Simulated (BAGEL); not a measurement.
# C2H6BFO (SMILES COB(C)F), step by step

Aim: the energy (HF/cc-pVDZ), then a single-point energy (NEVPT2(2,2)/cc-pVDZ) of C2H6BFO. 

The results are computed with BAGEL 1.2.2.

### 1 The molecule

C2H6BFO has 11 atoms, charge 0, and is taken as a singlet. As SMILES, `COB(C)F`. The C4–H10 distance was set to 2.507 Å, away from the relaxed value. At this shape the atoms don't form one bonded unit as the SMILES string has it.

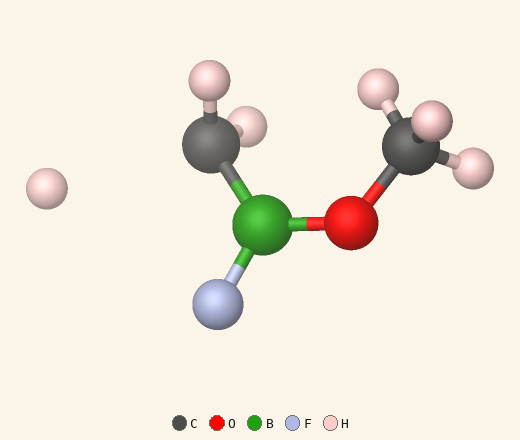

Viewed from a chosen angle; carbon dark grey, oxygen red, boron green, fluorine light blue, hydrogen pink.

### 2 The energy at HF/cc-pVDZ (density fitting with svp-jkfit) (run 1)

Contents of hf.json:

```json
{ "bagel": [

{
  "title": "molecule",
  "basis": "cc-pvdz.json",
  "df_basis": "svp-jkfit",
  "geometry": [
    { "atom": "C", "xyz": [    -4.92252868,     2.21566798,     1.97450302 ] },
    { "atom": "O", "xyz": [    -2.79961036,     3.19208946,     0.70120556 ] },
    { "atom": "B", "xyz": [    -0.79725655,     1.78405453,    -0.00479612 ] },
    { "atom": "C", "xyz": [    -0.46731037,    -1.12725754,     0.44552561 ] },
    { "atom": "F", "xyz": [     1.01801436,     3.07379261,    -1.18984338 ] },
    { "atom": "H", "xyz": [    -5.10035191,     3.15297213,     3.80451380 ] },
    { "atom": "H", "xyz": [    -6.61326665,     2.61855759,     0.86239919 ] },
    { "atom": "H", "xyz": [    -4.78949197,     0.17703143,     2.27610331 ] },
    { "atom": "H", "xyz": [    -0.55348188,    -1.59798832,     2.45732804 ] },
    { "atom": "H", "xyz": [     3.68005266,    -2.66980507,    -1.24740821 ] },
    { "atom": "H", "xyz": [    -1.97323312,    -2.20799191,    -0.47174745 ] }
  ]
},

{
  "title": "hf"
},

{
  "title": "print",
  "file": "orbitals.molden",
  "orbitals": true
}

]}
```

The basis set cc-pVDZ is read from a file made from the Basis Set Exchange's data (not shown).

Started as:

```
$ BAGEL_NUM_THREADS=1 BAGEL hf.json > hf.out
```

The program printed:

```text
* using 1 threads per process

  ===============================================================
  ===============================================================

  *** Geometry ***

  { "atom" : "C", "xyz" : [     -4.922529,      2.215668,      1.974503 ] },
  { "atom" : "O", "xyz" : [     -2.799610,      3.192089,      0.701206 ] },
  { "atom" : "B", "xyz" : [     -0.797257,      1.784055,     -0.004796 ] },
  { "atom" : "C", "xyz" : [     -0.467310,     -1.127258,      0.445526 ] },
  { "atom" : "F", "xyz" : [      1.018014,      3.073793,     -1.189843 ] },
  { "atom" : "H", "xyz" : [     -5.100352,      3.152972,      3.804514 ] },
  { "atom" : "H", "xyz" : [     -6.613267,      2.618558,      0.862399 ] },
  { "atom" : "H", "xyz" : [     -4.789492,      0.177031,      2.276103 ] },
  { "atom" : "H", "xyz" : [     -0.553482,     -1.597988,      2.457328 ] },
  { "atom" : "H", "xyz" : [      3.680053,     -2.669805,     -1.247408 ] },
  { "atom" : "H", "xyz" : [     -1.973233,     -2.207992,     -0.471747 ] },

  Number of auxiliary basis functions:      487

  Since a DF basis is specified, we compute 2- and 3-index integrals:
    o Being stored without compression. Storage requirement is 0.039 GB

  Number of basis functions:      100
  Number of electrons      :       40

    * METHOD: MOLECULE                             0.22

  *** RHF ***

  === Nuclear Repulsion ===
   168.2677649496

      * DIIS with orbital gradients will be used.

  === RHF iteration (cc-pvdz.json) ===
      0       -277.76359520          0.01611191           0.07
      1       -277.98771408          0.01232020           0.07
      2       -278.11953310          0.00183775           0.06
      3       -278.12386087          0.00084641           0.06
      4       -278.12458004          0.00015602           0.06
      5       -278.12463470          0.00006635           0.07
      6       -278.12464010          0.00002357           0.07
      7       -278.12464098          0.00000868           0.06
      8       -278.12464106          0.00000303           0.06
      9       -278.12464107          0.00000107           0.06
     10       -278.12464108          0.00000052           0.06
     11       -278.12464108          0.00000026           0.06
     12       -278.12464108          0.00000011           0.06
     13       -278.12464108          0.00000004           0.06
     14       -278.12464108          0.00000001           0.06
     15       -278.12464108          0.00000001           0.06
    * SCF iteration converged.

    * Permanent dipole moment:
           (    1.599901,     0.415541,    -0.878848) a.u.

    * METHOD: HF                                   1.18

    * METHOD: PRINT                                0.02

  ===============================================================
```

Wall time 1.6 s (1 thread of AMD EPYC 9R45 (Zen 5), shared host); peak memory 0.14 GiB.

### 3 The energy at NEVPT2(2,2)/cc-pVDZ (density fitting with svp-jkfit) (run 2)

Contents of nevpt2.json:

```json
{ "bagel" : [

{
  "title" : "molecule",
  "basis" : "cc-pvdz.json",
  "df_basis" : "svp-jkfit",
  "geometry" : [
    { "atom" : "C", "xyz" : [    -4.92252868,     2.21566798,     1.97450302 ] },
    { "atom" : "O", "xyz" : [    -2.79961036,     3.19208946,     0.70120556 ] },
    { "atom" : "B", "xyz" : [    -0.79725655,     1.78405453,    -0.00479612 ] },
    { "atom" : "C", "xyz" : [    -0.46731037,    -1.12725754,     0.44552561 ] },
    { "atom" : "F", "xyz" : [     1.01801436,     3.07379261,    -1.18984338 ] },
    { "atom" : "H", "xyz" : [    -5.10035191,     3.15297213,     3.80451380 ] },
    { "atom" : "H", "xyz" : [    -6.61326665,     2.61855759,     0.86239919 ] },
    { "atom" : "H", "xyz" : [    -4.78949197,     0.17703143,     2.27610331 ] },
    { "atom" : "H", "xyz" : [    -0.55348188,    -1.59798832,     2.45732804 ] },
    { "atom" : "H", "xyz" : [     3.68005266,    -2.66980507,    -1.24740821 ] },
    { "atom" : "H", "xyz" : [    -1.97323312,    -2.20799191,    -0.47174745 ] }
  ]
},

{
  "title" : "hf"
},

{
  "title" : "casscf",
  "nstate" : 1,
  "nact" : 2,
  "nclosed" : 19,
  "active" : [20, 21],
  "maxiter" : 200,
  "natocc" : true
},

{
  "title" : "nevpt2",
  "nstate" : 1,
  "nact" : 2,
  "nclosed" : 19,
  "active" : [20, 21],
  "maxiter" : 200,
  "natocc" : true,
  "ncore" : 5
},

{
  "title" : "print",
  "file" : "orbitals.molden",
  "orbitals" : true
}

]}
```

The basis set cc-pVDZ is read from a file made from the Basis Set Exchange's data (not shown).

Started as:

```
$ BAGEL_NUM_THREADS=1 BAGEL nevpt2.json > nevpt2.out
```

The program printed:

```text
* using 1 threads per process

  ===============================================================
  ===============================================================

  *** Geometry ***

  { "atom" : "C", "xyz" : [     -4.922529,      2.215668,      1.974503 ] },
  { "atom" : "O", "xyz" : [     -2.799610,      3.192089,      0.701206 ] },
  { "atom" : "B", "xyz" : [     -0.797257,      1.784055,     -0.004796 ] },
[... 7 lines of this table left out ...]
  { "atom" : "H", "xyz" : [     -1.973233,     -2.207992,     -0.471747 ] },

  Number of auxiliary basis functions:      487

  Since a DF basis is specified, we compute 2- and 3-index integrals:
    o Being stored without compression. Storage requirement is 0.039 GB

  Number of basis functions:      100
  Number of electrons      :       40

    * METHOD: MOLECULE                             0.22

  *** RHF ***

[... 11 lines left out ...]
    * SCF iteration converged.
[... 1 line left out ...]
    * Permanent dipole moment:
[... 27 lines left out ...]
    * Second-order optimization converged. *

     guess   0:   closed 1.                   open ..

  === FCI iteration ===

      0  0      -278.11264916     9.26e-02      0.00
      1  0      -278.21356150     1.30e-02      0.00
      2  0 *    -278.21529693     4.66e-16      0.00

     * ci vector, state   0, <S^2> = 0.0000
       2.     0.8741057307
       .2    -0.4857357013

    * METHOD: CASSCF                               3.04

    * freezing 5 orbitals

  === DF-NEVPT2 calculation ===

    * 3-index integral transformation done
    * assembly done

      NEVPT2 correlation energy:   -0.7080958734      0.28

          (+0)     -0.6627005040
          (+0)'    -0.0083956350
          (+1)     -0.0078939225
          (+1)'    -0.0000000000
          (+2)     -0.0001703237
          (-1)     -0.0280035197
          (-1)'     0.0000000000
          (-2)     -0.0009319684

      NEVPT2 total energy:       -278.9233928068

    * METHOD: NEVPT2                               0.41

    * METHOD: PRINT                                0.02

  ===============================================================
```

Wall time 5.1 s (1 thread of AMD EPYC 9R45 (Zen 5), shared host); peak memory 0.14 GiB.

### 4 Results

```
                                quantity          value
         run 1, HF/cc-pVDZ: total energy  -278.12464 Eh
        run 1, HF/cc-pVDZ: dipole moment         4.76 D
          run 1, HF/cc-pVDZ: HOMO energy       -8.91 eV
          run 1, HF/cc-pVDZ: LUMO energy       -0.05 eV
        run 1, HF/cc-pVDZ: HOMO–LUMO gap        8.86 eV
run 2, NEVPT2(2,2)/cc-pVDZ: total energy  -278.92339 Eh
```
